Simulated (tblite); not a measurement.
# Geometry relaxation of C2H3FSSi

- system: C2H3FSSi
- method: GFN2-xTB, R-SCC (tblite 0.8.0)

The geometry comes from this level: GFN2-xTB.

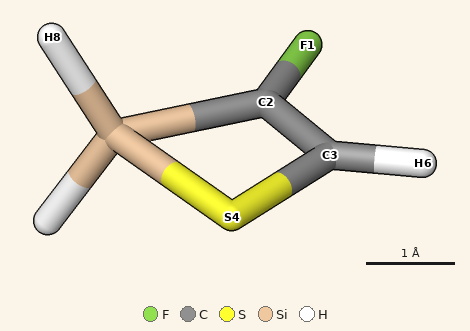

**Figure 1.** The starting structure (stick view, seen at a tilt; atoms are numbered from 1 in the order of the input).

### Input (xtb_job.py)
```python
# GFN2-xTB geometry optimisation
import json
import numpy as np
from tblite.interface import Calculator
from tblite.interface import symbols_to_numbers
from scipy.optimize import minimize

symbols = list(map(str, np.loadtxt("geom.xyz", skiprows=2, usecols=0, dtype=str, ndmin=1)))
numbers = np.array(symbols_to_numbers(symbols))
positions = np.loadtxt("geom.xyz", skiprows=2, usecols=(1, 2, 3), ndmin=2) / 0.5291772

calculator = Calculator("GFN2-xTB", numbers, positions, charge=0, uhf=0)
calculator.set("verbosity", 0)
calculator.set("accuracy", 0.01)
last, frames, energies, grads = [None], [], [], []

def fun(x):
    calculator.update(x.reshape(-1, 3))
    last[0] = calculator.singlepoint(last[0])
    return float(last[0].get('energy')), last[0].get('gradient').ravel()

def show(x):
    e, g = fun(x)
    frames.append(x.reshape(-1, 3).tolist())
    energies.append(e)
    grads.append(g.reshape(-1, 3).tolist())
    print(f"{len(energies) - 1:4d} {e:16.9f} {np.abs(g).max():12.3e} {np.linalg.norm(g):12.3e}")

print("step      energy/Eh       max grad     grad norm")
show(positions.ravel())
opt = minimize(fun, positions.ravel(), jac=True, method="BFGS", callback=show, options={"gtol": 3e-05, "maxiter": 500})
print("converged:", opt.success, "-", opt.message)
fun(opt.x)
res = last[0]
final = opt.x.reshape(-1, 3)
print("final geometry (angstrom)")
for s, p in zip(symbols, final * 0.529177210903):
    print(f"{s:<2} {p[0]:12.6f} {p[1]:12.6f} {p[2]:12.6f}")
print(f"Energy: {res.get('energy') * 27.211386:.8f} eV")
eps = np.atleast_2d(res.get("orbital-energies")) * 27.211386
occ = np.atleast_2d(res.get("orbital-occupations"))
filled = occ.sum(axis=0) if eps.shape[0] == 1 else occ[0]
homo = np.nonzero(filled > 0.5)[0].max()
print("  MO   occupation   energy/eV")
for i in range(max(0, homo - 4), min(eps.shape[1], homo + 5)):
    print(f"{i + 1:4d} {filled[i]:10.4f} {eps[0, i]:12.4f}")
mu = res.get("dipole") * 2.541746
print(f"Dipole moment: {np.linalg.norm(mu):.4f} D, components " + " ".join(f"{c:.4f}" for c in mu))
q = res.get("charges")
print("Charges:", " ".join(f"{s}{i + 1}={c:+.4f}" for i, (s, c) in enumerate(zip(symbols, q))))
out = {k: np.asarray(res.get(k)).tolist() for k in ("energy", "gradient", "charges", "dipole", "orbital-energies", "orbital-occupations")}
out.update(symbols=symbols, positions=(positions * 0.529177210903).tolist(), final=final.tolist(), frames=frames, step_energies=energies, grads=grads, success=bool(opt.success))
json.dump(out, open("results.json", "w"))
```

### File geom.xyz
```
8
start geometry
F     -0.155260     0.340380     2.167430
C      0.059900     0.072400     0.862360
C      1.136600    -0.544100     0.366570
S      0.912770    -0.637050    -1.384240
Si    -0.921860     0.390100    -0.718980
H      2.013220    -0.940420     0.844320
H     -0.953350     1.759140    -1.199800
H     -2.092020    -0.440450    -0.937670
```

Launched with:
```bash
python xtb_job.py
```

### Log
```
step      energy/Eh       max grad     grad norm
   0    -15.486428519    2.659e-04    3.683e-04
   1    -15.486428614    7.555e-05    1.849e-04
   2    -15.486428663    6.066e-05    1.536e-04
   3    -15.486428702    9.813e-05    1.630e-04
   4    -15.486428745    9.857e-05    1.391e-04
   5    -15.486428767    5.438e-05    1.062e-04
   6    -15.486428785    5.523e-05    9.901e-05
   7    -15.486428802    5.656e-05    9.985e-05
   8    -15.486428815    4.092e-05    7.548e-05
   9    -15.486428821    1.805e-05    4.774e-05
converged: True - Optimization terminated successfully.
final geometry (angstrom)
F     -0.155931     0.340241     2.167156
C      0.060052     0.072019     0.862496
C      1.136893    -0.544085     0.366419
S      0.912397    -0.637698    -1.384420
Si    -0.921553     0.390470    -0.718947
H      2.013575    -0.940245     0.844555
H     -0.953839     1.759521    -1.199951
H     -2.091594    -0.440223    -0.937319
Energy: -421.40719241 eV
  MO   occupation   energy/eV
  10     2.0000     -12.9406
  11     2.0000     -12.1327
  12     2.0000     -11.7591
  13     2.0000     -11.5041
  14     2.0000     -10.0968
  15     0.0000      -7.2191
  16     0.0000      -6.9093
  17     0.0000      -6.1212
  18     0.0000      -5.1978
Dipole moment: 2.6665 D, components -2.3412 1.1423 -0.5694
Charges: F1=-0.2254 C2=+0.0362 C3=-0.0089 S4=-0.3053 Si5=+0.5027 H6=+0.0595 H7=-0.0294 H8=-0.0294
```

### Trajectory as extended XYZ (Å, eV, eV/Å), 10 frames, from step=0 to step=9
```
8
Properties=species:S:1:pos:R:3:forces:R:3 step=0 energy=-421.40719
F    -0.1553    0.3404    2.1674   -0.0032  -0.0005  -0.0061
C     0.0599    0.0724    0.8624    0.0020  -0.0016   0.0137
C     1.1366   -0.5441    0.3666   -0.0012   0.0017  -0.0059
S     0.9128   -0.6371   -1.3842   -0.0014  -0.0032  -0.0038
Si   -0.9219    0.3901   -0.7190    0.0004   0.0010  -0.0018
H     2.0132   -0.9404    0.8443    0.0039  -0.0007   0.0040
H    -0.9534    1.7591   -1.1998   -0.0018   0.0030  -0.0013
H    -2.0920   -0.4405   -0.9377    0.0012   0.0003   0.0010
8
Properties=species:S:1:pos:R:3:forces:R:3 step=1 energy=-421.40719
F    -0.1553    0.3404    2.1674   -0.0034   0.0003  -0.0007
C     0.0599    0.0724    0.8625    0.0021  -0.0026   0.0039
C     1.1366   -0.5441    0.3665    0.0007   0.0010  -0.0022
S     0.9128   -0.6371   -1.3843   -0.0019  -0.0027  -0.0032
Si   -0.9219    0.3901   -0.7190    0.0017   0.0008   0.0001
H     2.0133   -0.9404    0.8444    0.0017   0.0003   0.0023
H    -0.9534    1.7592   -1.1998   -0.0018   0.0026  -0.0011
H    -2.0920   -0.4405   -0.9377    0.0011   0.0003   0.0009
8
Properties=species:S:1:pos:R:3:forces:R:3 step=2 energy=-421.40719
F    -0.1554    0.3404    2.1673   -0.0031   0.0005   0.0020
C     0.0600    0.0723    0.8626    0.0007  -0.0022  -0.0021
C     1.1366   -0.5441    0.3665    0.0030  -0.0003   0.0002
S     0.9127   -0.6371   -1.3843   -0.0021  -0.0022  -0.0020
Si   -0.9218    0.3901   -0.7190    0.0021   0.0010   0.0011
H     2.0133   -0.9404    0.8444    0.0000   0.0010   0.0007
H    -0.9534    1.7592   -1.1998   -0.0017   0.0018  -0.0008
H    -2.0920   -0.4404   -0.9376    0.0011   0.0004   0.0009
8
Properties=species:S:1:pos:R:3:forces:R:3 step=3 energy=-421.40719
F    -0.1555    0.3404    2.1673   -0.0024   0.0002   0.0024
C     0.0600    0.0723    0.8627    0.0001  -0.0018  -0.0050
C     1.1366   -0.5441    0.3664    0.0028  -0.0006   0.0014
S     0.9127   -0.6372   -1.3844   -0.0017  -0.0017  -0.0004
Si   -0.9218    0.3902   -0.7190    0.0017   0.0013   0.0013
H     2.0133   -0.9404    0.8445   -0.0003   0.0011  -0.0002
H    -0.9535    1.7593   -1.1999   -0.0015   0.0008  -0.0004
H    -2.0920   -0.4404   -0.9376    0.0014   0.0007   0.0010
8
Properties=species:S:1:pos:R:3:forces:R:3 step=4 energy=-421.40719
F    -0.1556    0.3404    2.1673   -0.0011  -0.0006   0.0006
C     0.0600    0.0722    0.8627   -0.0008  -0.0005  -0.0051
C     1.1367   -0.5440    0.3664    0.0017  -0.0008   0.0017
S     0.9126   -0.6373   -1.3845   -0.0009  -0.0012   0.0016
Si   -0.9217    0.3902   -0.7190    0.0006   0.0015   0.0008
H     2.0134   -0.9404    0.8445    0.0000   0.0009  -0.0008
H    -0.9535    1.7594   -1.1999   -0.0012  -0.0003   0.0001
H    -2.0919   -0.4404   -0.9376    0.0016   0.0010   0.0010
8
Properties=species:S:1:pos:R:3:forces:R:3 step=5 energy=-421.40720
F    -0.1557    0.3404    2.1674   -0.0003  -0.0012  -0.0014
C     0.0601    0.0721    0.8627   -0.0009   0.0002  -0.0028
C     1.1368   -0.5440    0.3664    0.0001  -0.0005   0.0011
S     0.9125   -0.6374   -1.3845   -0.0002  -0.0010   0.0024
Si   -0.9216    0.3903   -0.7189   -0.0002   0.0014   0.0001
H     2.0134   -0.9404    0.8446    0.0008   0.0005  -0.0007
H    -0.9536    1.7594   -1.1999   -0.0010  -0.0006   0.0003
H    -2.0918   -0.4404   -0.9375    0.0015   0.0011   0.0010
8
Properties=species:S:1:pos:R:3:forces:R:3 step=6 energy=-421.40720
F    -0.1558    0.3404    2.1673    0.0002  -0.0014  -0.0028
C     0.0601    0.0721    0.8626   -0.0006   0.0008   0.0000
C     1.1369   -0.5441    0.3664   -0.0010  -0.0002   0.0004
S     0.9124   -0.6375   -1.3845    0.0004  -0.0009   0.0023
Si   -0.9216    0.3903   -0.7189   -0.0006   0.0009  -0.0006
H     2.0134   -0.9403    0.8446    0.0013   0.0002  -0.0005
H    -0.9537    1.7595   -1.1999   -0.0008  -0.0003   0.0003
H    -2.0918   -0.4403   -0.9375    0.0011   0.0010   0.0009
8
Properties=species:S:1:pos:R:3:forces:R:3 step=7 energy=-421.40720
F    -0.1559    0.3403    2.1673    0.0003  -0.0013  -0.0029
C     0.0601    0.0720    0.8625   -0.0002   0.0010   0.0020
C     1.1369   -0.5441    0.3664   -0.0017  -0.0001  -0.0002
S     0.9124   -0.6376   -1.3845    0.0009  -0.0007   0.0015
Si   -0.9216    0.3904   -0.7189   -0.0005   0.0003  -0.0010
H     2.0135   -0.9403    0.8446    0.0013   0.0000  -0.0003
H    -0.9537    1.7595   -1.2000   -0.0006   0.0003   0.0001
H    -2.0917   -0.4403   -0.9374    0.0004   0.0006   0.0008
8
Properties=species:S:1:pos:R:3:forces:R:3 step=8 energy=-421.40720
F    -0.1559    0.3403    2.1672    0.0001  -0.0008  -0.0015
C     0.0601    0.0720    0.8625    0.0002   0.0009   0.0021
C     1.1369   -0.5441    0.3664   -0.0014  -0.0002  -0.0002
S     0.9124   -0.6377   -1.3844    0.0010  -0.0006   0.0004
Si   -0.9216    0.3905   -0.7189    0.0000  -0.0003  -0.0011
H     2.0135   -0.9403    0.8446    0.0008   0.0001  -0.0002
H    -0.9538    1.7595   -1.2000   -0.0004   0.0008  -0.0001
H    -2.0916   -0.4402   -0.9374   -0.0004   0.0001   0.0006
8
Properties=species:S:1:pos:R:3:forces:R:3 step=9 energy=-421.40720
F    -0.1559    0.3402    2.1672   -0.0002  -0.0004   0.0001
C     0.0600    0.0720    0.8625    0.0003   0.0007   0.0009
C     1.1369   -0.5441    0.3664   -0.0006  -0.0004   0.0001
S     0.9124   -0.6377   -1.3844    0.0009  -0.0004  -0.0002
Si   -0.9215    0.3905   -0.7189    0.0004  -0.0004  -0.0008
H     2.0136   -0.9402    0.8446    0.0003   0.0002  -0.0003
H    -0.9538    1.7595   -1.2000   -0.0003   0.0009  -0.0002
H    -2.0916   -0.4402   -0.9373   -0.0008  -0.0001   0.0004
```

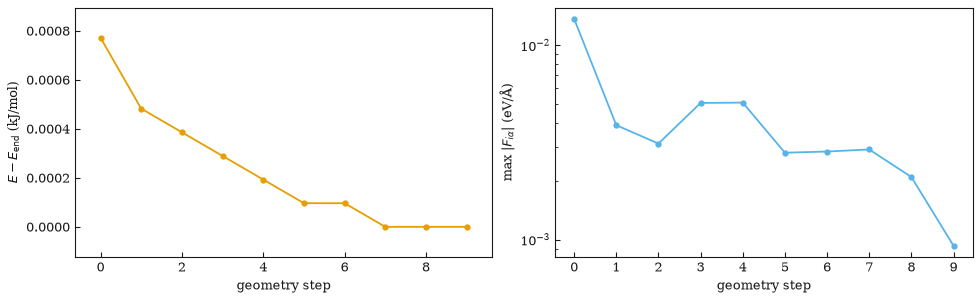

**Figure 2.** Progress of the relaxation, step by step (steps are counted from 0). The energy falls by next to nothing (0.0 kJ/mol) in 9 geometry steps. Largest force component: 0.014 eV/Å at the start, 0.00093 eV/Å at the end. The atoms keep their places after the best rigid fit (all moves are under 0.005 Å).

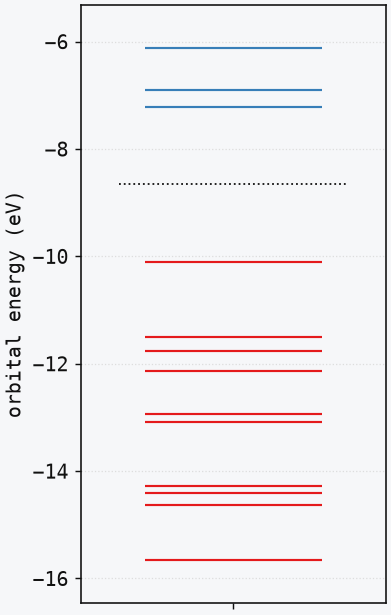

**Figure 3.** Orbital energies near the frontier; the dotted line parts filled from empty levels, and levels within 0.02 eV of each other stand side by side. Highest filled −10.10 eV, lowest empty −7.22 eV, 2.88 eV apart.

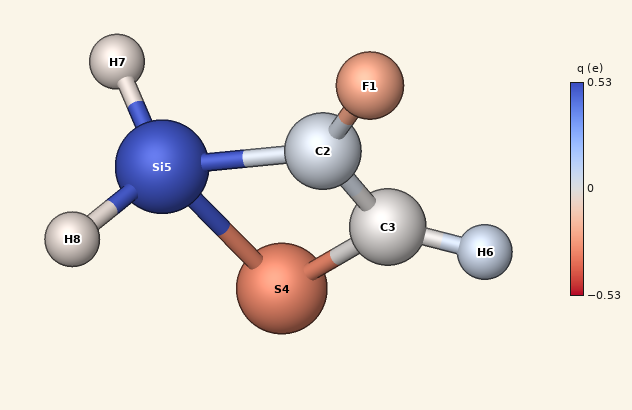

**Figure 4.** Mulliken charges, as the colour of each atom (ball-and-stick view, seen at a tilt; atoms are numbered from 1 in the order of the input). By element: F −0.23, C −0.01 to +0.04, S −0.31, Si +0.50 and H −0.03 to +0.06 e.

### Summary

```json
{"quantity": "outcome", "value": "converged"}
{"quantity": "total energy", "value": "−15.486429 hartree"}
{"quantity": "basis functions", "value": "33"}
{"quantity": "largest force", "value": "0.001 eV/Å"}
{"quantity": "HOMO", "value": "−10.10 eV"}
{"quantity": "LUMO", "value": "−7.22 eV"}
{"quantity": "dipole moment", "value": "2.67 D"}
{"quantity": "hardware", "value": "1 thread of Intel Xeon @ 2.50GHz (Skylake/Cascade Lake), 189 GiB of memory available, shared host"}
{"quantity": "wall time", "value": "1.7 s"}
{"quantity": "peak memory", "value": "0.08 GiB"}
```
